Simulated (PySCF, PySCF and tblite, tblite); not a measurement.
# 2,2-dimethyl-1,3-propanediamine (C5H14N2): a scan of pyramidal angle, part 3 of 3

PySCF and tblite. Atoms count from 0.

## 13. Shieldings, coordinate held at -36.3: revPBE/pcSseg-1

The job: settings as JSON, then the geometry in Å.

```
{"job": {"kind": "nmr", "xc": "revPBE", "basis": "pcSseg-1", "every": 1, "pop": false}, "charge": 0, "multiplicity": 1}
C     -0.686449     0.722948     1.259642
C     -0.013281     0.461396    -0.088640
C      0.062635     1.770585    -0.881114
C      1.417254    -0.057099     0.141418
N      1.442421    -1.182538     1.060130
C     -0.830617    -0.538481    -0.930682
N     -1.006739    -1.832493    -0.283769
H     -0.200246     1.558492     1.757313
H     -0.587734    -0.148251     1.899708
H     -1.739407     0.965186     1.125918
H      0.534669     1.610383    -1.848345
H     -0.934170     2.173208    -1.047826
H      0.642693     2.511042    -0.336114
H      1.859781    -0.291238    -0.843271
H      2.014394     0.745938     0.587636
H      2.379627    -1.567837     1.106355
H      0.816948    -1.901149     0.703353
H     -1.794710    -0.062867    -1.182866
H     -0.298716    -0.718292    -1.870871
H     -1.501294    -2.462966    -0.906496
H     -1.566611    -1.724791     0.555467
```

Log:

```text
coarse grid: 16240 points
cycle   1  E = -308.1385537345  dE =  4.064e-01  |g| = 7.247e-01  |ddm| = 3.879e+00
cycle   2  E = -307.9165854804  dE =  2.220e-01  |g| = 1.197e+00  |ddm| = 2.075e+00
cycle   3  E = -308.2717140057  dE = -3.551e-01  |g| = 9.935e-02  |ddm| = 1.412e+00
cycle   4  E = -308.2735482252  dE = -1.834e-03  |g| = 4.136e-02  |ddm| = 1.328e-01
cycle   5  E = -308.2739325969  dE = -3.844e-04  |g| = 6.922e-03  |ddm| = 3.862e-02
cycle   6  E = -308.2739428903  dE = -1.029e-05  |g| = 1.732e-03  |ddm| = 7.700e-03
cycle   7  E = -308.2739435149  dE = -6.247e-07  |g| = 6.575e-04  |ddm| = 2.219e-03
final grid: 153232 points
cycle   8  E = -308.3165570637  dE = -1.212e-04  |g| = 1.703e-02  |ddm| = 7.408e-02
cycle   9  E = -308.3164405724  dE =  1.165e-04  |g| = 2.753e-02  |ddm| = 4.193e-02
cycle  10  E = -308.3166288167  dE = -1.882e-04  |g| = 1.886e-03  |ddm| = 2.773e-02
cycle  11  E = -308.3166295322  dE = -7.154e-07  |g| = 6.203e-04  |ddm| = 2.470e-03
cycle  12  E = -308.3166296187  dE = -8.659e-08  |g| = 8.583e-05  |ddm| = 5.314e-04
cycle  13  E = -308.3166296200  dE = -1.260e-09  |g| = 4.250e-05  |ddm| = 1.140e-04
cycle  14  E = -308.3166296204  dE = -3.615e-10  |g| = 1.327e-05  |ddm| = 4.487e-05
converged SCF energy = -308.3166296204

GIAO shielding tensors (ppm)
atom      isotropic    diamagn.    paramagn.     s11        s22        s33       span
  0 C      161.037     247.604     -86.567    141.874    159.461    181.776     39.902
  1 C      144.239     245.306    -101.068    141.197    145.016    146.502      5.305
  2 C      152.175     246.493     -94.318    130.902    139.185    186.438     55.536
  3 C      120.971     244.712    -123.741    106.120    116.154    140.640     34.520
  4 N      224.233     313.617     -89.385    188.236    225.101    259.361     71.125
  5 C      119.099     245.444    -126.345    100.380    116.787    140.132     39.752
  6 N      220.682     313.271     -92.589    193.915    226.108    242.024     48.109
  7 H       31.048      31.348      -0.300     27.475     28.333     37.336      9.861
  8 H       28.879      31.452      -2.573     24.547     28.952     33.137      8.590
  9 H       31.342      31.887      -0.545     27.843     29.097     37.088      9.245
 10 H       30.978      30.991      -0.013     27.343     28.623     36.968      9.625
 11 H       30.925      31.043      -0.118     27.491     28.502     36.782      9.291
 12 H       31.091      31.012       0.079     27.517     28.504     37.250      9.733
 13 H       28.152      32.002      -3.851     23.610     28.804     32.041      8.431
 14 H       28.958      31.603      -2.645     24.240     29.442     33.190      8.950
 15 H       31.554      30.142       1.412     24.067     28.426     42.170     18.104
 16 H       27.837      32.081      -4.243     16.658     28.507     38.347     21.689
 17 H       28.451      32.185      -3.734     22.480     29.807     33.066     10.585
 18 H       28.862      32.119      -3.256     25.099     29.580     31.908      6.810
 19 H       30.916      29.991       0.926     23.626     27.839     41.284     17.659
 20 H       31.052      32.399      -1.347     23.883     32.042     37.231     13.348
```

Wall time 40 s (1 thread of Arm Neoverse V2, shared host); peak memory 0.71 GiB.

Key values: HOMO -4.62 eV, LUMO 0.53 eV; dipole 1.78 D.

## 14. The scan in numbers

The job: settings as JSON, then the geometry in Å.

```
{"job": {"smiles": "CC(C)(CN)CN", "charge": 0, "mult": 1, "motion": "pyramidal angle", "what": "nitrogen", "atoms": [4], "drives": [{"terms": [["t", [16, 3, 15, 4], 0.3333333333333333], ["t", [3, 15, 16, 4], 0.3333333333333333], ["t", [15, 16, 3, 4], 0.3333333333333333]], "values": [-1.3, -1, -0.7, -0.35, 0, 0.35, 0.7, 1, 1.3], "scaled": true}], "study": "scan", "seed": 380, "jobs": [{"kind": "nmr", "xc": "revPBE", "basis": "pcSseg-1", "every": 1}], "xc": "revPBE", "basis": "pcSseg-1", "kind": "scan"}, "charge": 0, "multiplicity": 1}
C     -0.689932     0.721851     1.259487
C     -0.014220     0.460558    -0.087389
C      0.062543     1.769900    -0.879804
C      1.416781    -0.057407     0.142167
N      1.443963    -1.183287     1.060342
C     -0.831589    -0.539625    -0.928817
N     -1.007397    -1.832982    -0.280872
H     -0.205816     1.557783     1.757838
H     -0.594166    -0.149220     1.899966
H     -1.742029     0.964654     1.121775
H      0.535694     1.609142    -1.846475
H     -0.933908     2.172849    -1.048201
H      0.642287     2.509942    -0.333639
H      1.858631    -0.291188    -0.843027
H      2.014143     0.745450     0.588797
H      2.382020    -1.566646     1.105942
H      0.819614    -1.903223     0.703954
H     -1.795562    -0.063722    -1.180544
H     -0.300627    -0.720205    -1.869269
H     -1.503532    -2.463610    -0.901870
H     -1.565819    -1.724072     0.559168
```

Log:

```text
coordinate    xTB      DFT (kcal/mol)
    44.10    1.792    0.570
    36.40    0.000    0.000
    26.80    1.479    1.835
    14.10    4.898    4.752
     0.10    7.019    5.287
   -13.90    5.558    3.814
   -26.70    2.469    1.522
   -36.30    1.102    0.311
   -44.10    2.924    1.314
```

Shieldings (ppm) of atoms that vary much, hydrogens weighed ten times:

```tsv
coordinate (°)	DFT energy (kcal/mol)	N4	H16	H8	H13	H15
44.1	0.57	219.1	27.60	29.94	28.74	31.41
36.4	0.00	221.5	28.36	29.89	28.58	31.13
26.8	1.83	228.2	29.19	29.79	28.39	30.92
14.1	4.75	236.8	29.91	29.59	28.20	30.81
0.1	5.29	243.1	29.25	29.02	27.87	30.98
-13.9	3.81	239.2	28.15	28.79	27.76	31.48
-26.7	1.52	230.2	27.97	28.79	27.94	31.56
-36.3	0.31	224.2	27.84	28.88	28.15	31.55
-44.1	1.31	222.8	27.76	29.03	28.35	31.48
```

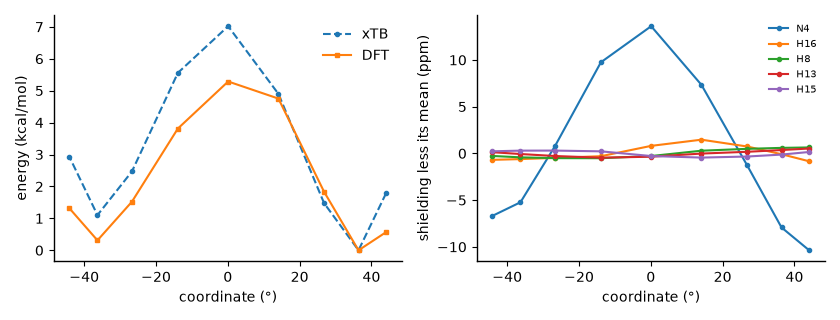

Energy and shieldings along the coordinate.

## 15. Outcome

This closing draws on all 3 parts.

| quantity | value |
| --- | --- |
| energy range along the scan | DFT 5.29, xTB 7.02 kcal/mol |
| range of σ(N4) | 219.1 to 243.1 ppm |

**Reading.** The DFT energy changes by 5.29 kcal/mol over the points computed, against kT of 0.59 kcal/mol at 298 K.
